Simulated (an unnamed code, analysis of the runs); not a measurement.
# Conductance against length: (CH2)2 chain with nitrile ends, between Ag (111) faces with adatoms, and longer members, part 2 of 5

Aim: the decay constant of the conductance with molecular length.

unnamed code; DFT PBE, plane waves, PAW; relaxation of a junction, electrodes held but for their tips (the session's first sound run).

So far. Step 2 (Relaxing the junction, 57 atoms, molecule alkane C2 …): The largest force component on a free atom ends at 0.027 eV/Å, under the limit of 0.05. The apex atoms end 10.53 Å apart, and their nearest bridge atoms lie at 2.28 Å (Ag–N) and 2.28 Å (Ag–N).

**3. Transmission between the leads, 57 atoms, molecule alkane C2, nitrile ends, units 2**

This step: DFT PBE, plane waves, PAW; transmission of a junction between electrodes (unnamed code).

The cell is now read as a scatterer between two semi-infinite leads, named by two sites one period apart. The scattering states in its self-consistent potential are matched to the leads' states at each energy. A mesh across the current samples the surface zone of the faces.

input.yaml

```yaml
crystal:
  lattice:
    - [8.8034794258, 0.0, 0.0]
    - [4.4017397129, 7.6240368244, 0.0]
    - [0.0, 0.0, 24.5261945618]
  atoms:
    - { symbol: Ag, position: [0.833333333, 0.833333333, 0.0] }
    - { symbol: Ag, position: [0.833333333, 0.166666667, 0.0] }
    - { symbol: Ag, position: [0.833333333, 0.5, 0.0] }
    - { symbol: Ag, position: [0.166666667, 0.833333333, 0.0] }
    - { symbol: Ag, position: [0.166666667, 0.166666667, 0.0] }
    - { symbol: Ag, position: [0.166666667, 0.5, 0.0] }
    - { symbol: Ag, position: [0.5, 0.833333333, 0.0] }
    - { symbol: Ag, position: [0.5, 0.166666667, 0.0] }
    - { symbol: Ag, position: [0.5, 0.5, 0.0] }
    - { symbol: Ag, position: [0.944444444, 0.944444444, 0.097691617] }
    - { symbol: Ag, position: [0.944444444, 0.277777778, 0.097691617] }
    - { symbol: Ag, position: [0.944444444, 0.611111111, 0.097691617] }
    - { symbol: Ag, position: [0.277777778, 0.944444444, 0.097691617] }
    - { symbol: Ag, position: [0.277777778, 0.277777778, 0.097691617] }
    - { symbol: Ag, position: [0.277777778, 0.611111111, 0.097691617] }
    - { symbol: Ag, position: [0.611111111, 0.944444444, 0.097691617] }
    - { symbol: Ag, position: [0.611111111, 0.277777778, 0.097691617] }
    - { symbol: Ag, position: [0.611111111, 0.611111111, 0.097691617] }
    - { symbol: Ag, position: [0.055555556, 0.055555556, 0.195383235] }
    - { symbol: Ag, position: [0.055555556, 0.388888889, 0.195383235] }
    - { symbol: Ag, position: [0.055555556, 0.722222222, 0.195383235] }
    - { symbol: Ag, position: [0.388888889, 0.055555556, 0.195383235] }
    - { symbol: Ag, position: [0.388888889, 0.388888889, 0.195383235] }
    - { symbol: Ag, position: [0.388888889, 0.722222222, 0.195383235] }
    - { symbol: Ag, position: [0.722222222, 0.055555556, 0.195383235] }
    - { symbol: Ag, position: [0.722222222, 0.388888889, 0.195383235] }
    - { symbol: Ag, position: [0.722222222, 0.722222222, 0.195383235] }
    - { symbol: Ag, position: [0.5008660349, 0.5000398576, 0.2853243097] }
    - { symbol: "N", position: [0.5051074566, 0.5000012307, 0.3781766374] }
    - { symbol: C, position: [0.4707872483, 0.4999597508, 0.4239100748] }
    - { symbol: C, position: [0.4289417071, 0.4999079419, 0.4813352222] }
    - { symbol: C, position: [0.5710582929, 0.5000920581, 0.5186647778] }
    - { symbol: C, position: [0.5292127517, 0.5000402492, 0.5760899252] }
    - { symbol: "N", position: [0.4948925434, 0.4999987693, 0.6218233626] }
    - { symbol: H, position: [0.3003625294, 0.615818822, 0.4896848481] }
    - { symbol: H, position: [0.4165903986, 0.3838153161, 0.4896863892] }
    - { symbol: H, position: [0.6996374706, 0.384181178, 0.5103151519] }
    - { symbol: H, position: [0.5834096014, 0.6161846839, 0.5103136108] }
    - { symbol: Ag, position: [0.4991339651, 0.4999601424, 0.7146756903] }
    - { symbol: Ag, position: [0.277777778, 0.277777778, 0.804616765] }
    - { symbol: Ag, position: [0.277777778, 0.611111111, 0.804616765] }
    - { symbol: Ag, position: [0.277777778, 0.944444444, 0.804616765] }
    - { symbol: Ag, position: [0.611111111, 0.277777778, 0.804616765] }
    - { symbol: Ag, position: [0.611111111, 0.611111111, 0.804616765] }
    - { symbol: Ag, position: [0.611111111, 0.944444444, 0.804616765] }
    - { symbol: Ag, position: [0.944444444, 0.277777778, 0.804616765] }
    - { symbol: Ag, position: [0.944444444, 0.611111111, 0.804616765] }
    - { symbol: Ag, position: [0.944444444, 0.944444444, 0.804616765] }
    - { symbol: Ag, position: [0.388888889, 0.388888889, 0.902308383] }
    - { symbol: Ag, position: [0.388888889, 0.722222222, 0.902308383] }
    - { symbol: Ag, position: [0.388888889, 0.055555556, 0.902308383] }
    - { symbol: Ag, position: [0.722222222, 0.388888889, 0.902308383] }
    - { symbol: Ag, position: [0.722222222, 0.722222222, 0.902308383] }
    - { symbol: Ag, position: [0.722222222, 0.055555556, 0.902308383] }
    - { symbol: Ag, position: [0.055555556, 0.388888889, 0.902308383] }
    - { symbol: Ag, position: [0.055555556, 0.722222222, 0.902308383] }
    - { symbol: Ag, position: [0.055555556, 0.055555556, 0.902308383] }
kpoints:
  mp_grid: { grid: [4, 4, 1] }
scf:
  occupations: { method: fermi_dirac, width: 0.1 }
hamiltonian:
  xc: pbe
output:
  transmission: { leads: [[48, 8]], e_range: [-0.7, 0.7], de: 0.035, kmesh: [4, 4] }
  dos: { projected: true, e_range: [-5, 4] }
  write_potential: true
  write_density: true
  volumetric_format: npy
```

Command:

```bash
$ dft run input.yaml --threads 16 --pin off --max-ram 61440MiB --backend cuda --events-out ev --progress --plain --runs-dir out --max-vram 78GiB
```

Numbers of over 12 decimals in the logs are rounded to 6 here.

Log:

```text
[...]
Crystal: 57 atoms, lattice volume = 1646.150 Å³
Basis set: ecut = 420 eV, 32235 PW (Γ)
Bands: 554, of which v1, the nominal top of the filled ones, is band 462 counted from 1 (461 counted from 0)
Symmetry: 2 space group operations
[...]
k-points: 10 of 16
[...]
SCF iter   1: F=—  HF=-358583.740980 eV  |F-HF|=—  |Δ(HF+E_count)|=         —  Δρ=2.18e-3  dr2=2.24e0  ethr=1.77e-3  ⟨swp⟩=5.1  Hψ=19331  notcnv=0  defer=603
[...]
SCF iter   6: F=—  HF=-358583.124519 eV  |F-HF|=—  |Δ(HF+E_count)|=   8.33e-2  Δρ=5.86e-4  dr2=2.50e-2  ethr=2.64e-5  ⟨swp⟩=2.0  Hψ=9442  notcnv=0  defer=581
[...]
SCF iter   9: F=—  HF=-358583.135621 eV  |F-HF|=—  |Δ(HF+E_count)|=   4.71e-3  Δρ=2.84e-5  dr2=4.61e-5  ethr=1.55e-8  ⟨swp⟩=2.2  Hψ=9602  notcnv=0  defer=578
[...]
SCF iter  11: F=-358583.135613 eV  HF=-358583.135613 eV  |F-HF|=4.16e-8  |Δ(HF+E_count)|=   1.91e-7  Δρ=2.00e-6  dr2=8.92e-8  ethr=1.08e-11  ⟨swp⟩=11.3  Hψ=26307  notcnv=0
SCF 1 converged in 11 iterations: F = -358583.135613 eV  dr2 = 8.92e-8
[...]
transmission: 34 of 310 steps passed
transmission: 63 of 310 steps passed
[...]
transmission: 310 of 310 steps passed
[...]
SCF converged after 11 iterations
[...]
--- Transmission ---
  basis      : 583 plane waves across, 31 finite elements along
  points     : 10, standing for a mesh of 4 x 4
  on the GPU : 10 of these points
  filling    : by the input's occupations and mesh, since the crystals that have channels conduct as metals do. If one of these is a semiconductor, that mesh has misplaced its level
  energies   : 41 from -0.700000 to 0.700000 eV about the Fermi level, 0.035000 eV apart; the leads are filled to 0.000000 eV, and channels, transmission and decay are at 0.000000 eV
  crystal 0  : Ag9, at the sites [48, 8], period 2.3960 Å, over 11.98 Å; its Hamiltonian steps by up to 69.9 meV: too much for a lead, lay more layers or, if its atoms are ordered, name the step of that order
    offset         : up to 0.0000 Å between an atom of the period and one for which it stands
    filled         : 31.4 meV under the level at which it is neutral
    channels       : 7.687500e0 a spin
    conductance    : 8.8594e14 S/m² at 300 K; may be off by some 0.1 % by where its bands' edges are placed, 11.6 % from the k-mesh, 0.1 % from the distance to neutral
  junction   : crystal 0 to crystal 0, 0.50 to 22.63 Å
    transmission   : 1.306947e-3 a spin
    conductance    : 1.5627e11 S/m² at 300 K (1.0582e11 on every other point, 1.5530e11 on every other energy)
    error estimate : 0.6 % from the energy spacing and 122.3 % from band edges of the leads and from resonances (wavevectors taken as independent; lower de), 64.4 % from the k-mesh, 60.9 % from the steps of its leads' Hamiltonians or their offsets (lay more layers), 14.8 % from the distance to neutral
    resistance     : 6.3979e0 Ω µm² beyond half of each lead's own
```

The job ended after 2.8 min (1 × NVIDIA GB200 with 16 threads of Arm Neoverse V2, shared host; peak memory 16 GiB; 21 min of CPU time).

Reading the cycles: dr2 is the Hartree energy of the density residual (eV), the measure of convergence; HF is the Harris–Foulkes estimate of the energy, which meets the free energy F at convergence.

This step gave:

- energy at zero smearing: -358582.8799 eV
- transmission at the Fermi level (a spin, zone mean): 0.001307
- potential step in the lower lead: 69.9 meV
- conductance of the junction: 0.001354 G₀
- conductance of the bulk lead, a 3×3 cell, mean over the mesh: 7.674 G₀
- channels of the bulk lead, one spin, mean over the mesh: 7.688

Table of transmission, one spin by energy, zero at the Fermi level:

| energy (eV) | transmission, one spin |
| --- | --- |
| -0.700 | 1.4e-4 |
| -0.595 | 1.8e-4 |
| -0.490 | 2.6e-4 |
| -0.385 | 3.7e-4 |
| -0.315 | 5.1e-4 |
| -0.210 | 7.7e-4 |
| -0.105 | 8.7e-4 |
| 0.000 | 0.00131 |
| 0.105 | 0.00213 |
| 0.210 | 0.00374 |
| 0.315 | 0.00455 |
| 0.385 | 0.00632 |
| 0.490 | 0.0155 |
| 0.595 | 0.0590 |
| 0.700 | 0.580 |

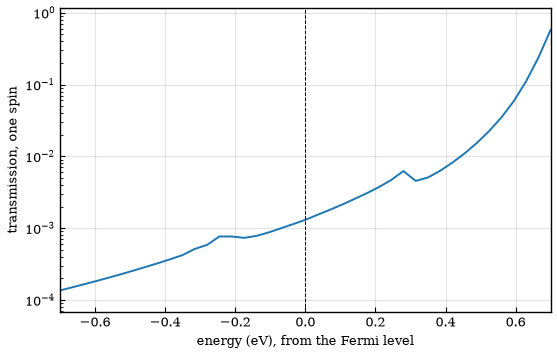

Transmission, one spin against energy.

Open channels of the lead, one spin against energy, zero at the Fermi level:

| energy (eV) | open channels of the lead, one spin |
| --- | --- |
| -0.700 | 5.69 |
| -0.630 | 5.69 |
| -0.525 | 5.69 |
| -0.455 | 6.81 |
| -0.385 | 6.81 |
| -0.280 | 7.56 |
| -0.210 | 7.69 |
| -0.140 | 7.69 |
| -0.035 | 7.69 |
| 0.000 | 7.69 |
| 0.035 | 7.69 |
| 0.140 | 7.69 |
| 0.210 | 7.69 |
| 0.280 | 7.69 |
| 0.385 | 7.31 |
| 0.455 | 7.31 |
| 0.525 | 7.31 |
| 0.630 | 7.31 |
| 0.700 | 7.31 |

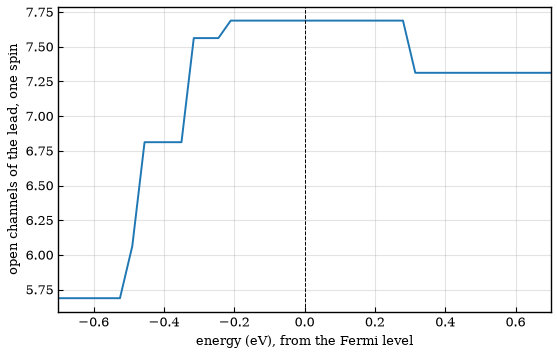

Open channels of the lead, one spin against energy.

The planar mean of the electrostatic potential energy, less the Fermi level by z:

| z (Å) | planar mean of the electrostatic potential energy, less the Fermi level (eV) |
| --- | --- |
| 0 | -12.0 |
| 1 | 0.298 |
| 2 | -8.96 |
| 3 | -5.65 |
| 4 | -2.31 |
| 5 | -11.0 |
| 6 | 2.23 |
| 7 | 2.23 |
| 8 | 3.20 |
| 9 | 2.23 |
| 10 | 1.61 |
| 11 | 1.26 |
| 12 | -0.579 |
| 13 | 0.400 |
| 14 | 0.873 |
| 15 | 1.78 |
| 16 | 3.18 |
| 17 | 2.59 |
| 18 | 2.55 |
| 19 | -3.10 |
| 20 | -10.5 |
| 21 | 0.947 |
| 22 | -11.6 |
| 23 | -1.14 |
| 24 | -6.83 |

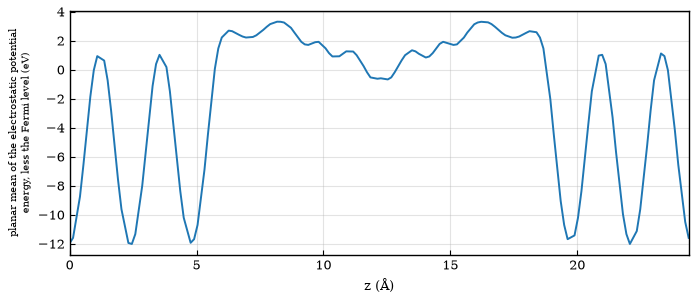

Planar mean of the electrostatic potential energy, less the Fermi level, plotted against z.

By hand: the program gives 1.5627 × 10^11 S/m² over the cell's cross-section of 67.12 Å² = 6.712 × 10^-19 m², so one cell conducts 1.049 × 10^-7 S. Divided by G0 = 2e²/h = 7.748 × 10^-5 S this is 0.00135 G0, a resistance of 9534 kΩ.

The conductance is 0.00135 G₀. The value hangs on where a semilocal functional puts the molecule's levels, which is known only roughly. The lead's Hamiltonian steps by 69.9 meV, which the program calls too much for a lead. The largest term of the program's error estimate is 122 %, from band edges of the leads and from resonances.

**4. Conductance and thermopower from T(E), 57 atoms**

This step: Landauer integrals over the computed T(E), interpolated linearly between its energies (analysis of the runs above).

Conductance and thermopower are moments of T(E) over the thermal window; sliding the window along E stands for a gate that leaves T(E) rigid.

This step gave:

```
conductance at 300 K, interpolated from T(E) : 0.001355 G₀
thermopower at 300 K                         : -32.21 μV/K
Lorenz number over L0                        : 1.054
```

T(E) held rigid; rough near sharp steps of T(E). The conductance at 300 K by shift of the leads' level:

| shift of the leads' level (eV) | conductance at 300 K (G₀) |
| --- | --- |
| -0.350 | 4.4e-4 |
| -0.300 | 5.6e-4 |
| -0.250 | 6.8e-4 |
| -0.200 | 7.5e-4 |
| -0.150 | 8.0e-4 |
| -0.100 | 9.2e-4 |
| -0.050 | 0.00110 |
| 0.000 | 0.00136 |
| 0.050 | 0.00170 |
| 0.100 | 0.00216 |
| 0.150 | 0.00280 |
| 0.200 | 0.00368 |
| 0.250 | 0.00471 |
| 0.300 | 0.00525 |
| 0.350 | 0.00587 |

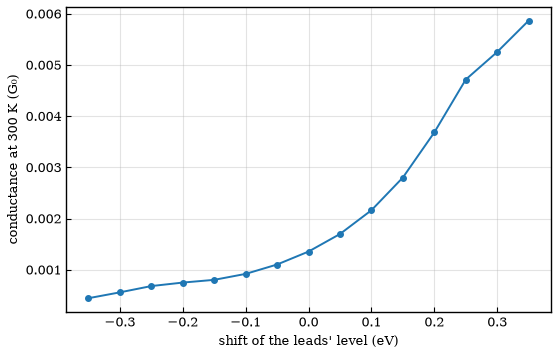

Conductance at 300 K, plotted against shift of the leads' level.

T(E) held rigid; rough near sharp steps of T(E). Table of thermopower at 300 K by shift of the leads' level:

| shift of the leads' level (eV) | thermopower at 300 K (μV/K) |
| --- | --- |
| -0.350 | -32.5 |
| -0.300 | -31.4 |
| -0.250 | -21.3 |
| -0.200 | -10.9 |
| -0.150 | -15.6 |
| -0.100 | -24.2 |
| -0.050 | -28.9 |
| 0.000 | -32.2 |
| 0.050 | -34.8 |
| 0.100 | -37.3 |
| 0.150 | -39.3 |
| 0.200 | -38.2 |
| 0.250 | -26.3 |
| 0.300 | -14.0 |
| 0.350 | -34.9 |

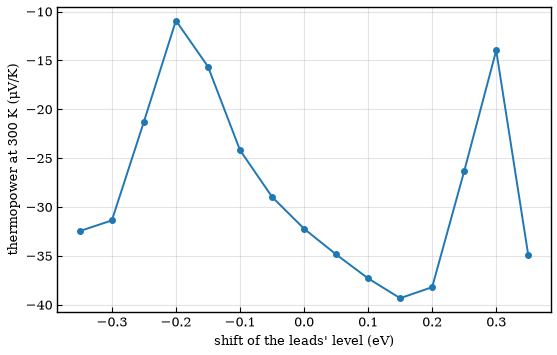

Thermopower at 300 K against shift of the leads' level.

The two levels move by half the bias each and T(E) is held rigid. Table of current from the zero-bias T(E) by bias:

| bias (V) | current from the zero-bias T(E) (μA) |
| --- | --- |
| 0.000 | 0 |
| 0.100 | 0.0106 |
| 0.200 | 0.0219 |
| 0.300 | 0.0348 |
| 0.400 | 0.0503 |
| 0.500 | 0.0693 |
| 0.600 | 0.0913 |
| 0.700 | 0.114 |
| 0.800 | 0.142 |

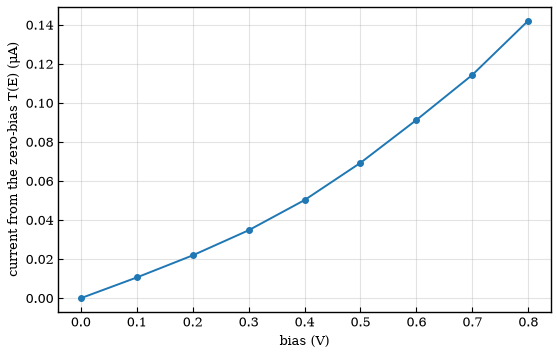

Current from the zero-bias T(E) against bias.

By hand, Mott's formula: S = −(π²k²T/3e) d ln T/dE, and π²k²T/3e = 7.33 μV/K × eV at 300 K. The computed T is 1.0e-3 at -0.070 eV and 0.00180 at +0.070 eV, so d ln T/dE ≈ 4.24 per eV and S ≈ -31.1 μV/K, against -32.2 from the integrals.

The thermopower is -32.2 μV/K. The Lorenz ratio is 1.05, where the Wiedemann-Franz law gives 1. These values rest on a semilocal level alignment and on the mesh across the current. Moving the level by up to 0.1 eV either way gives -37 to -24 μV/K.

[end of part 2 of 5]

[Logs are printed without paths, hosts, clocks, repeated set-up lines and the standing remarks that a program may print on its own settings, such as how far it seeks lower states.]

[Hosts, paths, dates, database ids (printed as entryN), source tags and the programs' standing remarks are cut or masked in the printed files.]
